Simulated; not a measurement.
# Band gap of MgCdTe2 (zincblende [001] superlattice) (P-4m2) from density functionals to GW

What gap does each level of theory give for MgCdTe2 (zincblende [001] superlattice) (P-4m2), and in what time?

Program: an electronic-structure code. Level of theory: density functionals, hybrids and G0W0, plane waves, PAW. Results are calculated unless marked as measured.

The structure was built from a prototype and need not be the compound's stable phase.

### 1. Set-up

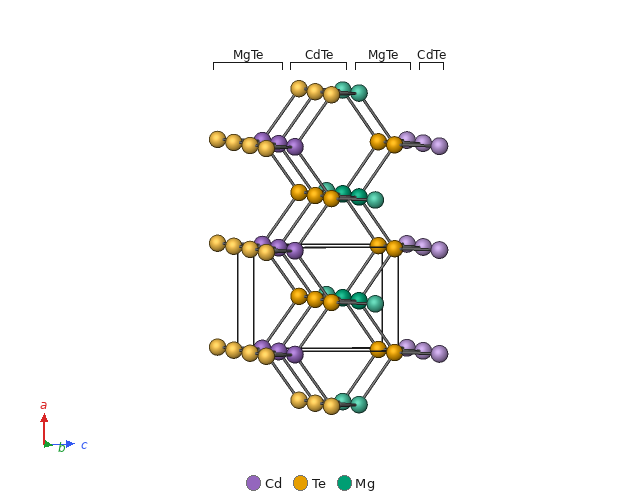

Start, viewed from the side, with the c axis across the page; cadmium purple, tellurium orange, magnesium teal. 2×2×1 cells are drawn. Some periodic images of atoms are drawn too.

The structure was relaxed with PBEsol. The runs that relaxed it are not among those shown. Spin-orbit coupling is left out unless a step names it.

The logs state that the PAW files were generated under PBE.

### 2. PBEsol on the 6×6×4 mesh

Levels along a band path and on the mesh show where this functional puts the band edges.

This step: DFT, PBEsol, plane waves, PAW; PAW set soft_1.

input.yaml reads:

```yaml
crystal:
  lattice:
    - [4.5763723604, 0.0, 0.0]
    - [0.0, 4.5763129281, 0.0]
    - [0.0, 0.0, 6.4455745465]
  atoms:
    - { symbol: Cd, position: [0.0, 0.0, 0.1247966976] }
    - { symbol: Te, position: [0.5, 0.0, 0.378355293] }
    - { symbol: Mg, position: [0.5, 0.5, 0.6248127342] }
    - { symbol: Te, position: [0.0, 0.5, 0.8712558523] }
kpoints:
  mp_grid: { grid: [6, 6, 4] }
  band_path:
    path:
      - [[0.0, 0.0, 0.0], [0.5, 0.0, 0.0], [0.5, 0.5, 0.0], [0.0, 0.5, 0.0], [0.0, 0.0, 0.0], [0.0, 0.0, 0.5], [0.5, 0.0, 0.5], [0.5, 0.5, 0.5], [0.0, 0.5, 0.5], [0.0, 0.0, 0.5]]
      - [[0.5, 0.0, 0.0], [0.5, 0.0, 0.5]]
      - [[0.0, 0.5, 0.0], [0.0, 0.5, 0.5]]
      - [[0.5, 0.5, 0.0], [0.5, 0.5, 0.5]]
    npoints: 10
hamiltonian:
  xc: pbesol
  pseudopotentials: { kind: paw, paw: { folder: soft_1 }, xc_functional: pbe }
scf:
  occupations: { method: fermi_dirac, width: 0.02 }
  n_extra_bands: 5
output:
  eigenvalues: true
  write_density: true
  write_potential: true
  elf: true
  volumetric_format: npy
```

Run with:

```console
dft run input.yaml --threads 4 --pin off --max-ram 17510MiB --backend cpu --events-out ev --progress --plain --runs-dir out
```

Numbers of over 12 decimals in the logs are rounded to 6 here.

Log:

```text
Warning: 4 symmetry operations that the atoms keep within the bar at which the run's group was sought (crystal.symmetry.tolerance 1.0e-5, or twice it) were not taken beside the 4 unitary ones that the detection took (of a slab, those that keep its plane). If the more symmetric cell is meant, write the vectors of crystal.lattice to more decimals, or, with the positions in fractional coordinates, give it by lengths and [...]
scf.n_extra_bands = 5 over 31 filled bands (N_el = 62.0): the run solves 36 bands
Engine: dft, aarch64-unknown-linux-gnu
Pseudopotentials: kind: paw
Pseudopotential: Cd, paw, valence charge 20, recommended cutoff 420 eV (normal), soft_1/Cd.paw
Pseudopotential: Te, paw, valence charge 16, recommended cutoff 420 eV (normal), soft_1/Te.paw
Pseudopotential: Mg, paw, valence charge 10, recommended cutoff 420 eV (normal), soft_1/Mg.paw
Functional definition: PBEsol
  exchange = pbesol_x
  correlation = pbesol_c
Crystal: 4 atoms, lattice volume = 134.989 Å³
Basis set: ecut = 420 eV, 2661 PW (Γ)
Bands: 36, of which v1, the nominal top of the filled ones, is band 31 counted from 1 (30 counted from 0)
Symmetry: 4 space group operations
Space group: Pmm2 (ITA 25), of the structure as read, at distance tolerance 5.1e-5 Å
k-points: 48 of 144 (time reversal used)
Non-local potential: Cd, projectors of the file, l = 0: 3, l = 1: 2, l = 2: 2, l = 3: 1
Non-local potential: Te, projectors of the file, l = 0: 2, l = 1: 2, l = 2: 2, l = 3: 1
Non-local potential: Mg, projectors of the file, l = 0: 3, l = 1: 2, l = 2: 1
PAW form: soft (Blöchl's): semilocal exchange-correlation on the pseudo side does not see the compensation charge
PAW frozen core: Cd, regenerated for the run's functional, and the local potential with it (the file was generated under x = pbe(κ = 0.804, μ = 0.219515), c = pbe(β = 0.066725))
PAW frozen core: Te, regenerated for the run's functional, and the local potential with it (the file was generated under x = pbe(κ = 0.804, μ = 0.219515), c = pbe(β = 0.066725))
PAW frozen core: Mg, regenerated for the run's functional, and the local potential with it (the file was generated under x = pbe(κ = 0.804, μ = 0.219515), c = pbe(β = 0.066725))
PAW one-centre angular grid: Cd, 590 points (default); XC on 64 Gauss nodes
PAW one-centre angular grid: Te, 590 points (default); XC on 64 Gauss nodes
PAW one-centre angular grid: Mg, 110 points (default); XC on 64 Gauss nodes
Initial density: superposition of atomic densities (chi_scale 0.1, normalization cell, long waves kept (reshape's long-wave potential 0.01 eV rms))
Initial wavefunctions: pseudopotential atomic-orbital guess
Functional: x = pbesol(κ = 0.804, μ = 0.123457), c = pbesol(β = 0.046)
SCF iter   1: F=—  HF=-23901.904712 eV  |F-HF|=—  |Δ(HF+E_count)|=         —  Δρ=2.38e-2  dr2=6.66e-1  ethr=3.10e-3  ⟨swp⟩=9.0  Hψ=7633  notcnv=0
preconditioner: auto → Resta (q_TF=auto, 2.396 Å⁻¹)  ε∞=3.8  [insulator: Δε(μ)=1.367 eV  Ē_g=9.748 eV  σ=0.020 eV  W_gap=1.00  n_scr=36 (ndim 8)  ℏωp=16.3 eV  f_vac=0.100  D(μ)=0.00/eV (n_scr^D=0)  ε∞_Penn≈3.8]
SCF iter   2: F=—  HF=-23901.786803 eV  |F-HF|=—  |Δ(HF+E_count)|=   1.18e-1  Δρ=1.20e-2  dr2=1.79e-1  ethr=1.07e-3  ⟨swp⟩=3.8  Hψ=3609  notcnv=0  defer=48
SCF iter   3: F=—  HF=-23901.785307 eV  |F-HF|=—  |Δ(HF+E_count)|=   1.50e-3  Δρ=3.47e-3  dr2=1.76e-2  ethr=2.88e-4  ⟨swp⟩=3.0  Hψ=2283  notcnv=0  defer=48
SCF iter   4: F=—  HF=-23901.785645 eV  |F-HF|=—  |Δ(HF+E_count)|=   3.38e-4  Δρ=1.07e-3  dr2=1.79e-3  ethr=2.84e-5  ⟨swp⟩=2.0  Hψ=3535  notcnv=0  defer=48
SCF iter   5: F=—  HF=-23901.786021 eV  |F-HF|=—  |Δ(HF+E_count)|=   3.77e-4  Δρ=3.53e-4  dr2=2.93e-4  ethr=2.89e-6  ⟨swp⟩=2.0  Hψ=3390  notcnv=0  defer=48
SCF iter   6: F=—  HF=-23901.786324 eV  |F-HF|=—  |Δ(HF+E_count)|=   3.02e-4  Δρ=8.71e-5  dr2=1.71e-5  ethr=4.73e-7  ⟨swp⟩=2.0  Hψ=2365  notcnv=0  defer=48
SCF iter   7: F=—  HF=-23901.786360 eV  |F-HF|=—  |Δ(HF+E_count)|=   3.61e-5  Δρ=2.14e-5  dr2=8.97e-7  ethr=2.76e-8  ⟨swp⟩=2.1  Hψ=2343  notcnv=0  defer=48
SCF iter   8: F=-23901.786361 eV  HF=-23901.786361 eV  |F-HF|=7.94e-8  |Δ(HF+E_count)|=   1.70e-6  Δρ=6.96e-6  dr2=7.95e-8  ethr=1.61e-10  ⟨swp⟩=11.0  Hψ=6786  notcnv=0
SCF 1 converged in 8 iterations: F = -23901.786361 eV  dr2 = 7.95e-8
[...]
NSCF: frozen V_eff on 124 k-points
SCF converged after 8 iterations
Free energy (F): -23901.786361 eV
Harris-Foulkes:  -23901.786361 eV  (|F-HF|=7.94e-8)
Internal energy: -23901.786361 eV  (E = F + TS)
E sigma→0 (E₀):  -23901.786361 eV
Fermi energy:    6.515306 eV
--- Per-component energies (eV) ---
  E_band       = -1472.540251
  E_kinetic    = 856.239614
  E_local      = -9792.702812  (includes V_loc(G=0)·N_el)
  E_nonlocal   = 457.956832
  E_hartree    = 4419.525598
  E_xc         = -423.609778
  E_vxc        = -432.180947  (∫ρ·V_xc dr)
  E_paw        = -13511.852575  (= ΣΔE_a)
  E_vpaw       = -1400.919038  (= ΣTr[D̂ρ^β])
  E_aug_tail   = 0.000314  (compensation charges beyond the density's cutoff)
  E_ewald      = -5908.494000
  E_core_change = 1.150446  (= ΣΔE_core)
  E_smearing   = -0.000000  (= −TS)
  E_closure    = -0.000000  (closes the sum)
  Σ components = -23901.786361   (vs F -23901.786361, Δ=0.00e0)
--- Band table (eV; the first three rows and the last of 48) ---
  k-point 0: bands = [... 27 lower, 4.2305, 5.7531, 5.7950, 5.7950, 7.2184, 8.4595, 8.9023, 10.7982, ... 1 higher]
  k-point 1: bands = [... 27 lower, 4.3945, 4.8117, 5.5073, 5.5073, 8.1781, 8.7960, 9.1405, 10.1895, ... 1 higher]
  k-point 2: bands = [... 27 lower, 4.7108, 4.7111, 5.0790, 5.0791, 8.9567, 9.3081, 9.4505, 9.5880, ... 1 higher]
  k-point 47: bands = [... 27 lower, 3.5244, 3.7987, 3.9433, 3.9434, 10.3389, 10.3391, 10.3591, 11.1450, ... 1 higher]
```

Wall time 14 s (4 threads of Arm Neoverse V1, shared host); peak memory 0.65 GiB.

Numbers from this step:

- filled bands: 31
- gap: 1.423 eV
- valence top at: Γ
- conduction bottom at: Γ
- least direct gap: 1.423 eV

Over mesh and path the gap is 1.423 eV, direct, at k = Γ. The program's warnings for this run: near symmetry operations not taken.

### 3. PBEsol+SOC on the 6×6×4 mesh

This run has two-component orbitals with spin-orbit coupling.

This step: DFT, PBEsol with spin-orbit coupling, plane waves, PAW; PAW set soft_1.

input.yaml reads:

```yaml
crystal:
  lattice:
    - [4.5763723604, 0.0, 0.0]
    - [0.0, 4.5763129281, 0.0]
    - [0.0, 0.0, 6.4455745465]
  atoms:
    - { symbol: Cd, position: [0.0, 0.0, 0.1247966976] }
    - { symbol: Te, position: [0.5, 0.0, 0.378355293] }
    - { symbol: Mg, position: [0.5, 0.5, 0.6248127342] }
    - { symbol: Te, position: [0.0, 0.5, 0.8712558523] }
kpoints:
  mp_grid: { grid: [6, 6, 4] }
  band_path:
    path:
      - [0.0, 0.0, 0.0]
      - [0.5, 0.0, 0.0]
      - [0.5, 0.5, 0.0]
      - [0.0, 0.5, 0.0]
      - [0.0, 0.0, 0.5]
      - [0.5, 0.0, 0.5]
      - [0.5, 0.5, 0.5]
      - [0.0, 0.5, 0.5]
    npoints: 1
hamiltonian:
  xc: pbesol
  pseudopotentials: { kind: paw_fr, paw: { folder: soft_1 }, xc_functional: pbe }
scf:
  occupations: { method: fixed }
  n_extra_bands: 10
magnetization:
  noncollinear: true
  spin_orbit: true
output:
  eigenvalues: true
```

Log:

```text
[...]
non-collinear run that drives no moment, with spin-orbit: no starting moment large enough to seed its density (crystal.atoms[].spin), no starting occupations that ask for one, no magnetisation constraint and no magnetic field, so the semilocal B_xc is pinned to zero
Crystal: 4 atoms, lattice volume = 134.989 Å³
Basis set: ecut = 420 eV, 2661 PW (Γ)
Bands: 72, of which v1, the nominal top of the filled ones, is band 62 counted from 1 (61 counted from 0)
Symmetry: 4 space group operations + 4 with time reversal
[...]
k-points: 48 of 144 (time reversal used)
Projection manifold: j_resolved (fully-relativistic pseudo-atomic orbitals)
[...]
SCF converged after 9 iterations
Magnetization: |M| = 0.0000 μB,  M = (+0.0000, +0.0000, +0.0000) μB
Absolute magnetization: 0.0000 μB (∫|m|)
  site 0: m = (+0.0000, +0.0000, +0.0000) μB, |m| = 0.0000 μB  (R = 1.16 Å)
  site 1: m = (+0.0000, +0.0000, +0.0000) μB, |m| = 0.0000 μB  (R = 1.15 Å)
  site 2: m = (+0.0000, +0.0000, +0.0000) μB, |m| = 0.0000 μB  (R = 1.15 Å)
  site 3: m = (+0.0000, +0.0000, +0.0000) μB, |m| = 0.0000 μB  (R = 1.15 Å)
Free energy (F): -23909.758801 eV
[...]
Internal energy: -23909.758801 eV  (E = F + TS)
E sigma→0 (E₀):  -23909.758801 eV
Fermi energy:    6.066387 eV
[...]
--- Band table (eV; the first three rows and the last of 48) ---
  k-point 0: bands = [... 58 lower, 6.0386, 6.0386, 6.0664, 6.0664, 7.2247, 7.2247, 8.4576, 8.4576, ... 6 higher]
  k-point 1: bands = [... 58 lower, 5.3889, 5.3889, 5.7496, 5.7496, 8.1896, 8.1896, 8.7961, 8.7961, ... 6 higher]
  k-point 2: bands = [... 58 lower, 5.0479, 5.0479, 5.2655, 5.2655, 8.9595, 8.9595, 9.3039, 9.3039, ... 6 higher]
  k-point 47: bands = [... 58 lower, 3.9743, 3.9743, 4.0434, 4.0434, 10.1813, 10.1813, 10.3300, 10.3300, ... 6 higher]
```

The job ended after 43 s (4 threads; peak memory 1.3 GiB).

Numbers from this step:

```yaml
gap: 1.158 eV
valence_top_at: Γ
conduction_bottom_at: Γ
least_direct_gap: 1.158 eV
```

Over mesh and listed points the gap is 1.158 eV, direct, at k = Γ. PBEsol+SOC against PBEsol: 1.158 − 1.423 = −0.265 eV, with the same mesh, set of files (read in its fully relativistic form for the spin-orbit run) and cutoff, and both edges at the same k points. The spin-orbit run sees mesh and listed points alone, so its gap is an upper bound: the coupling can move an edge off these points, the more so as this crystal has no centre of inversion, and the change over the zone, its sign included where it is small, is not known. The program's warnings for this run: near symmetry operations not taken.

### 4. HSE06 on the 4×4×2 mesh

HSE06 mixes in a quarter of exact exchange at short range.

This step: DFT, HSE06, plane waves, PAW; PAW set soft_1.

input.yaml, as its differences from that of step 3:

```diff
@@ -11,3 +11,3 @@
 kpoints:
-  mp_grid: { grid: [6, 6, 4] }
+  mp_grid: { grid: [4, 4, 2] }
   band_path:
@@ -24,11 +24,12 @@
 hamiltonian:
-  xc: pbesol
-  pseudopotentials: { kind: paw_fr, paw: { folder: soft_1 }, xc_functional: pbe }
+  xc: hse06
+  pseudopotentials: { kind: paw, paw: { folder: soft_1 } }
 scf:
   occupations: { method: fixed }
-  n_extra_bands: 10
-magnetization:
-  noncollinear: true
-  spin_orbit: true
+  n_extra_bands: 5
 output:
   eigenvalues: true
+  write_density: true
+  write_potential: true
+  elf: true
+  volumetric_format: npy
```

Log:

```text
[...]
davidson cushion auto → on  (no smearing: the cushion is to keep the highest requested band from converging to the state above it; pin scf.eigensolver.cushion to override)
Crystal: 4 atoms, lattice volume = 134.989 Å³
Basis set: ecut = 420 eV, 2661 PW (Γ)
Bands: 36, of which v1, the nominal top of the filled ones, is band 31 counted from 1 (30 counted from 0)
Symmetry: 4 space group operations
[...]
k-points: 18 of 32
[...]
Fermi energy:    5.407192 eV
[...]
--- Band table (eV; the first three rows and the last of 18) ---
  k-point 0: bands = [... 27 lower, 3.7248, 5.3746, 5.4072, 5.4072, 7.8055, 8.8731, 9.3624, 11.3311, ... 1 higher]
  k-point 1: bands = [... 27 lower, 4.2403, 4.2407, 4.6538, 4.6540, 9.5107, 9.7970, 9.9626, 10.1052, ... 1 higher]
  k-point 2: bands = [... 27 lower, 3.6780, 4.0199, 4.7365, 5.2616, 9.0653, 9.5697, 10.9163, 11.3660, ... 1 higher]
  k-point 17: bands = [... 27 lower, 3.0173, 3.2386, 3.4603, 3.4605, 10.8084, 10.8086, 11.0333, 11.7384, ... 1 higher]
[key lines of the parts left out:]
Free energy (F): -24154.334557 eV
```

Run time: 51 s. Hardware: 4 threads; peak memory 2.4 GiB; 3.1 min of CPU time.

This step gave:

- gap: 2.398 eV
- valence top at: Γ
- conduction bottom at: Γ
- least direct gap: 2.398 eV
- exact-exchange fraction: 0.25

Over mesh and listed points the gap is 2.398 eV, direct, at k = Γ. HSE06 against PBEsol: 2.398 − 1.423 = +0.975 eV. The runs also differ in mesh (6×6×4 and 4×4×2), so how much of this comes from the functional alone is not known. The program's warnings for this run: near symmetry operations not taken.

### 5. G0W0@PBEsol, 4×4×2 mesh, 261 empty bands, screening to 90 eV, PAW set soft_1 files

G0W0 replaces the xc potential by a self-energy built once from the orbitals of the start. Levels are corrected in the window of bands that the input names, at points of the mesh.

This step: G0W0 on PBEsol, plane waves, PAW; PAW set soft_1.

input.yaml reads:

```yaml
crystal:
  lattice:
    - [4.5763723604, 0.0, 0.0]
    - [0.0, 4.5763129281, 0.0]
    - [0.0, 0.0, 6.4455745465]
  atoms:
    - { symbol: Cd, position: [0.0, 0.0, 0.1247966976] }
    - { symbol: Te, position: [0.5, 0.0, 0.378355293] }
    - { symbol: Mg, position: [0.5, 0.5, 0.6248127342] }
    - { symbol: Te, position: [0.0, 0.5, 0.8712558523] }
kpoints:
  mp_grid: { grid: [4, 4, 2] }
hamiltonian:
  xc: pbesol
  pseudopotentials: { kind: paw, paw: { folder: soft_1 }, xc_functional: pbe }
scf:
  occupations: { method: fixed }
gw:
  n_empty_bands: 261
  ecut_chi: 90.0
  qp_bands: [v2, c2]
  qp_kpoints: band_edges
  screening: { model: contour_deformation }
```

Log:

```text
[...]
Crystal: 4 atoms, lattice volume = 134.989 Å³
Basis set: ecut = 420 eV, 2661 PW (Γ)
Bands: 38, of which v1, the nominal top of the filled ones, is band 31 counted from 1 (30 counted from 0)
Symmetry: 4 space group operations
[...]
k-points: 18 of 32
[...]
1    33      9.3112    -6.0185    -3.6744    -9.9334  0.7762     9.5534     9.5518  root
[...]
16    30      4.2666   -15.3579     1.9557   -12.7748  0.7341     3.6241     3.6393  root
    16    31      4.2734   -15.5444     1.8819   -13.0811  0.7363     3.6795     3.6920  root
    16    32      8.2816    -7.2148    -3.6011   -11.1322  0.7726     8.6005     8.5980  root
    16    33      8.4066    -4.9547    -3.4670    -8.5667  0.7811     8.5522     8.5516  root
[key lines of the parts left out:]
SCF converged after 8 iterations
Free energy (F): -23901.752026 eV
Fermi energy:    5.802980 eV
```

Elapsed: 2.4 min, on 4 threads; peak memory 1.6 GiB; 9 min of CPU time.

This step gave:

```
bands summed                                    : 292
RPA ε∞ on this mesh (eigenvalues)               : 8.143, 9.299, 9.299
plane waves in the screening matrix             : 253
G0W0 gap over the corrected points              : 2.338 eV
k of the valence top                            : 0, 0, 0
k of the conduction bottom                      : 0, 0, 0
starting gap on the mesh                        : 1.419 eV
Z at the valence top                            : 0.7539
Z at the conduction bottom                      : 0.7788
least direct G0W0 gap over the corrected points : 2.338 eV
```

Over 8 of 18 irreducible mesh points the G0W0 gap is 2.338 eV, direct, at k = Γ. The PBEsol gap of this run on the mesh is 1.419 eV. The two states that bound the G0W0 gap lie that far apart at the start, so the correction of the gap is 2.338 − 1.419 = +0.919 eV. The program's warnings for this run: near symmetry operations not taken.

### 6. The ladder

Each gap is the least one over the points named; times are wall times on shared hosts, not benchmarks. A G0W0 time includes the run's own self-consistent start. Runs with listed points see these and the mesh alone, so an edge that moves elsewhere is missed. Rows marked * are further runs, not shown as steps, whose inputs differ from the G0W0 step on the same start in the columns given; solver thresholds can differ too.

| level | mesh | files, cutoff | bands summed, screening | points | gap (eV) | valence top | conduction bottom | least direct gap (eV) | time |
| --- | --- | --- | --- | --- | --- | --- | --- | --- | --- |
| PBEsol | 6×6×4 | soft_1 PAW, 420 eV | - | mesh and path | 1.423 | Γ | Γ | 1.423 | 14 s |
| PBEsol+SOC | 6×6×4 | soft_1 PAW, 420 eV | - | mesh and listed points | 1.158 | Γ | Γ | 1.158 | 43 s |
| HSE06 | 4×4×2 | soft_1 PAW, 420 eV | - | mesh and listed points | 2.398 | Γ | Γ | 2.398 | 51 s |
| G0W0@PBEsol* | 4×4×2 | soft_1 PAW, 420 eV | 97, 36 eV | 8 of 18 irreducible mesh points | 2.283 | Γ | Γ | 2.283 | 27 s |
| G0W0@PBEsol | 4×4×2 | soft_1 PAW, 420 eV | 292, 90 eV | 8 of 18 irreducible mesh points | 2.338 | Γ | Γ | 2.338 | 2.4 min |

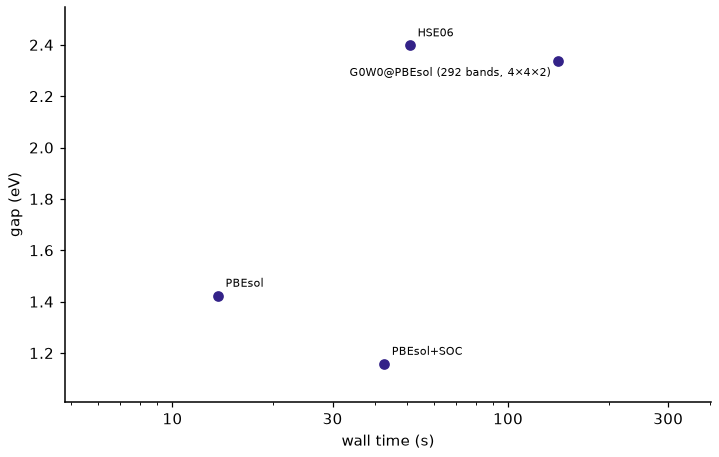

Gap against wall time for the runs shown as steps.

### 7. Results

```
PBEsol, over mesh and path                                           : 1.423 eV
PBEsol+SOC, over mesh and listed points                              : 1.158 eV
HSE06, over mesh and listed points                                   : 2.398 eV
G0W0@PBEsol (292 bands, 4×4×2), over 8 of 18 irreducible mesh points : 2.338 eV
known limits                                                         : finite bands, screening cutoff and k mesh; no spin-orbit coupling in G0W0; d shells not analysed; screening cutoff under 40 eV in some runs
```

**Reading.** The rows run from 1.158 eV (PBEsol+SOC) to 2.398 eV (HSE06). They differ in mesh, bands and screening cutoff of G0W0 and the points over which the gap was sought as well as in level, so only pairs that share these are like for like. PBEsol+SOC against PBEsol: 1.158 − 1.423 = −0.265 eV, with the same mesh, set of files (read in its fully relativistic form for the spin-orbit run) and cutoff, and both edges at the same k points. The spin-orbit run sees mesh and listed points alone, so its gap is an upper bound: the coupling can move an edge off these points, the more so as this crystal has no centre of inversion, and the change over the zone, its sign included where it is small, is not known. G0W0@PBEsol (292 bands, 4×4×2) moves the gap of its own start on the mesh by 2.338 − 1.419 = +0.919 eV, between the same two levels. Both edges that PBEsol shows over mesh and path lie at k points where levels were corrected. Levels at other points were not corrected, so a lower G0W0 gap elsewhere in the zone is not ruled out. What spin-orbit coupling does to the G0W0 levels was not computed, so no sum with the G0W0 gap is formed. For G0W0@PBEsol: from 97 bands and 36 eV to 292 bands and 90 eV the gap moves by 2.338 − 2.283 = +0.055 eV; bands and screening cutoff rise together, so their parts are not told apart. Two runs can't test a law of convergence, so the limit is not known. For G0W0@PBEsol (292 bands, 4×4×2): the program's warnings for this run: near symmetry operations not taken. For the further run with 97 bands on the 4×4×2 mesh, the program warns: near symmetry operations not taken. The G0W0 runs are scalar-relativistic. One-shot GW is known to converge slowly in bands for compounds with shallow d shells. The cell holds Cd; the filling of the d shell and its place against the gap were not analysed here. No pair of G0W0 runs that differ in the mesh alone is shown (4×4×2 is a supercell whose nearest images lie 13 Å apart), so the error from the mesh is not known here. G0W0 is shown with one set of atomic data (soft_1 PAW), so the error from the files is not known here. A screening cutoff under 40 eV is crude: G0W0@PBEsol with 97 bands at 36 eV.

[Paths, hosts, dates, memory and timing lines, banners, echoed tables and standing remarks are left out of the program output.]

[Logs are printed without paths, hosts, clocks, repeated set-up lines and the standing remarks that a program may print on its own settings, such as how far it seeks lower states.]

[Runs of the session that timed out or met a known fault of the program may be left out.]

[Cells called generated may have been cut or substituted from an entry of the Crystallography Open Database or the Materials Project.]

[Hosts, paths, dates, database ids (printed as entryN), source tags and the programs' standing remarks are cut or masked in the printed files.]

[Where an RPA ε∞ is given, it is that of the G0W0 mesh and is not shown converged in it. Names of k-points follow the symmetry that the program found, which can be lower than the space group named. Band edges on a path are those of the sampled points; other points can move an edge, and change direct to indirect where valleys lie close.]

[Hybrid gaps are those of their k-mesh and are not shown converged in it.]
